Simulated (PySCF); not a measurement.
**C2H6ClSi4 (doublet): density, localisation and related maps**

Input file:

```
{"job": {"kind": "epr", "basis": "pcH-1"}, "charge": 0, "multiplicity": 2}
C      2.983989     0.224063    -1.680424
C      2.087846     0.589801    -0.964020
Si     0.707605     1.039257     0.185256
Si     0.225499    -0.434373     1.956861
Si    -1.709679    -1.230691     0.914077
Si    -1.389740     0.432198    -0.721695
Cl    -2.756799     1.968923    -0.539492
H      3.766008    -0.076683    -2.317687
H      1.031707     2.432829     0.542225
H      1.226159    -1.275773     2.641232
H     -2.914343    -1.168256     1.756415
H     -1.774375    -2.591544     0.352566
H     -1.488266     0.090735    -2.143044
```

Run with:

```sh
OMP_NUM_THREADS=1 python probes_run.py task.json out
```

Geometry: GFN2-xTB.

Theory: UKS B3LYP, pcH-1 on C Cl H Si, non-relativistic, mean-field spin-orbit, GIAO in PySCF.

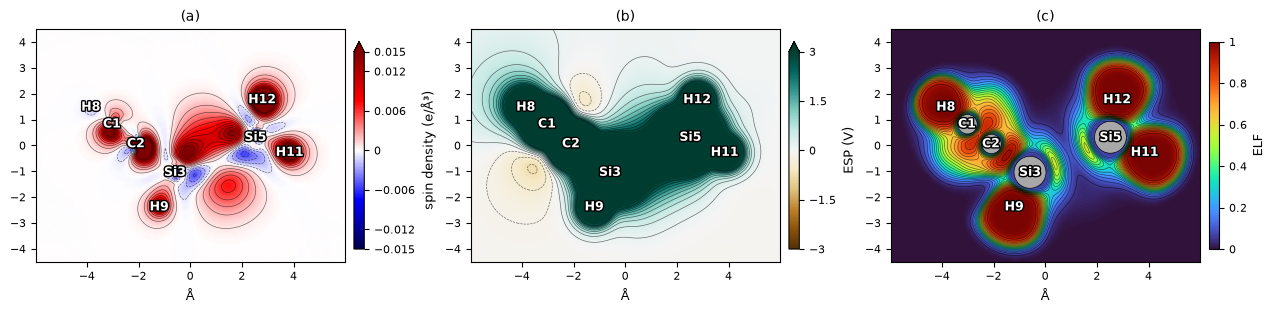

Figure 1. (a) spin density (α minus β); (b) molecular electrostatic potential; (c) electron localisation function on the plane of atoms C2, Si3 and H9. Grey discs cover the atomic cores in the ELF map.

> What does the map show?

- Atoms in the plane: C, Si and H.
- C–C (1.20 Å): the ELF peaks at about 0.85 between the atoms: a short, multiple covalent bond.
- C–Si (1.85 Å): the ELF peaks at about 0.95 between the atoms: a shared electron pair.
- C–H (1.05 Å): the ELF climbs to about 1 towards the hydrogen, as it does in any bond to H (an ordinary covalent bond to hydrogen).
- Si–H (1.47 Å): the ELF climbs to about 1 towards the hydrogen.
- The unpaired spin (1 electron) lies mostly on Si4 (about 0.7), Si3 (about 0.1) and Si5 (about 0.1), in electrons by Hirshfeld's partition.
- In this plane, outside the dense part of the molecule, the potential is most negative (−0.8 V) near C2.

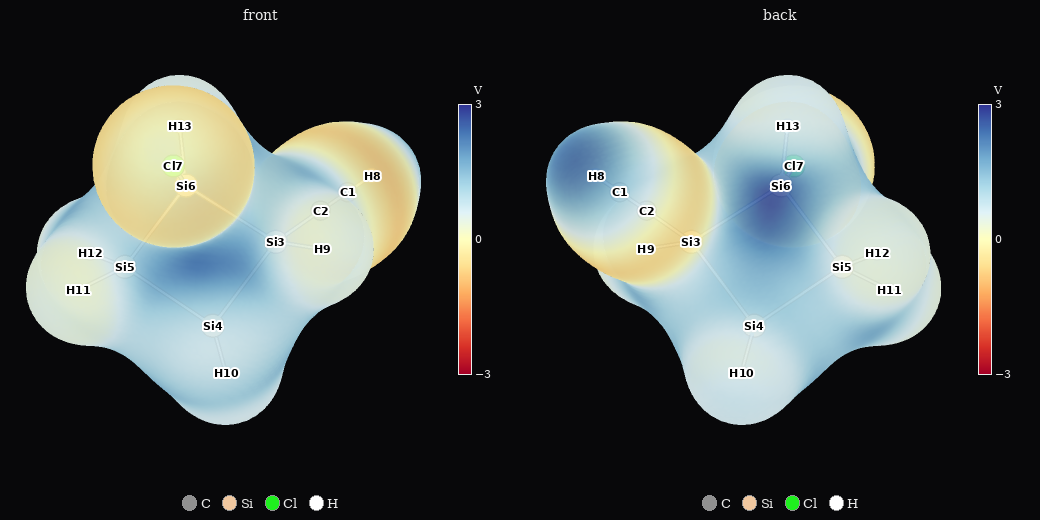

Figure 2. The molecular electrostatic potential painted on the density surface at 0.004 e/bohr³, seen from the front and from behind; red is negative and blue positive.

> Which sites attract a positive test charge, and which a negative one?

A positive charge is drawn to the negative regions and a negative charge to the positive ones. The most negative region (about −0.7 V) lies over C1 and C2, the most positive (about +2.5 V) over Si6.

Cost: the PySCF run behind this (13 atoms in its input) took 92 s on one thread of Intel Xeon Platinum 8581C, with a peak memory of 1 GiB. The host was shared with other jobs.
